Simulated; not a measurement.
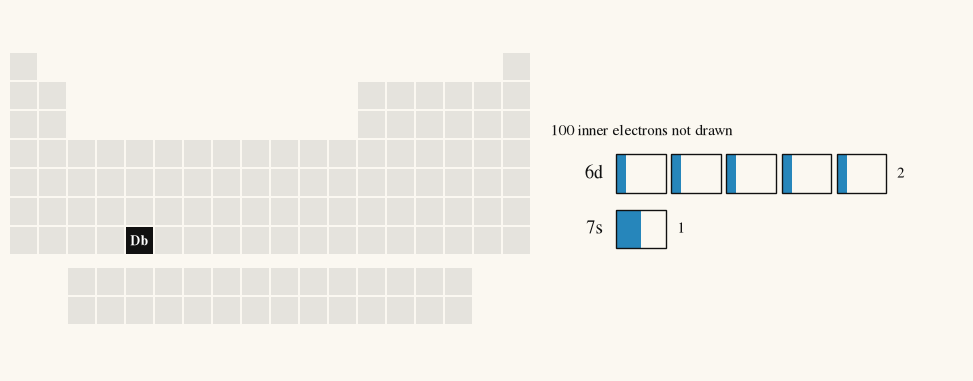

Fig. 1: Left, the place of dubnium in the periodic table; right, the outer shells as the input fills them: a box for each of the 2l + 1 orbitals, shaded by the share of the shell that is filled, with the electron count at the right.

## Atomic calculation, with input and output: Db²⁺

The Db²⁺ ion in the configuration [Rn] 5f14 6d2 7s1 (high spin). Computed at this level: scalar-relativistic Kohn-Sham, SCAN, spin-polarised, spherical densities, finite nucleus (the in-house radial solver).

The program's output:
```
1s      1   1.0000       -5946.26301161
2s      1   1.0000       -1175.64272207
2p      1   3.0000        -921.34230724
3s      1   1.0000        -310.15344520
3p      1   3.0000        -241.38024399
3d      1   5.0000        -193.56812215
4s      1   1.0000         -85.86916810
4p      1   3.0000         -63.49919195
4d      1   5.0000         -45.19138635
4f      1   7.0000         -27.33862056
5s      1   1.0000         -21.09635947
5p      1   3.0000         -13.84368010
5d      1   5.0000          -7.39557432
5f      1   7.0000          -1.51687944
6s      1   1.0000          -3.70654473
6p      1   3.0000          -2.01843609
6d      1   2.0000          -0.73025148
7s      1   1.0000          -0.80888403
1s      2   1.0000       -5946.26219247
2s      2   1.0000       -1175.64128195
2p      2   3.0000        -921.34078091
3s      2   1.0000        -310.15311249
3p      2   3.0000        -241.37981121
3d      2   5.0000        -193.56704976
4s      2   1.0000         -85.86738430
4p      2   3.0000         -63.49776787
4d      2   5.0000         -45.18948321
4f      2   7.0000         -27.33662310
5s      2   1.0000         -21.09303055
5p      2   3.0000         -13.84198370
5d      2   5.0000          -7.39342735
5f      2   7.0000          -1.50575906
6s      2   1.0000          -3.68511552
6p      2   3.0000          -1.97451627
6d      2   0.0000          -0.63607119
7s      2   0.0000          -0.67644342
Etot -39453.26270927339
Ekin 49661.893842468366
Encl -102796.41336939289
Eh 14285.398097818772
Exc -604.1412801676356
err 8.914174611256758e-06
it 64
```

The input:
```
Z 105
configuration [Rn] 5f14 6d2 7s1
relativity scalar-relativistic
functional scan,scan
spin polarised
nucleus finite rms 5.9599 fm
c 137.035999084
history 1
mixing 0.2
max_iterations 64
```

Energies in input and log are in hartree, lengths in bohr (the nuclear radius in fm).

The run was one of a batch that the task file lists, launched with:
```bash
python <driver script> task.json out
```

What the run reported:

```
                       quantity                                                                 value
                        outcome                                                             converged
                   total energy                                                   −39453.2627 hartree
                 kinetic energy                                                    49661.8938 hartree
        electron–nucleus energy                                                  −102796.4134 hartree
                 Hartree energy                                                    14285.3981 hartree
    exchange–correlation energy                                                   −604.141280 hartree
radius at density 0.001 e/bohr³                                                             4.06 bohr
                 SCF iterations                                                                    64
                       hardware  1 thread of Arm Neoverse V1, 23 GiB of memory available, shared host
                      wall time                                                                 1.4 s
```

What is odd here:

A numerical setting was moved from its usual value: mixing history nhist = 1, mixing factor beta = 0.2. The program ran to the end, and its total energy equals that of the same run with the usual input (−39453.26271 hartree) within 10⁻⁵ hartree, so the oddity leaves no trace in it.
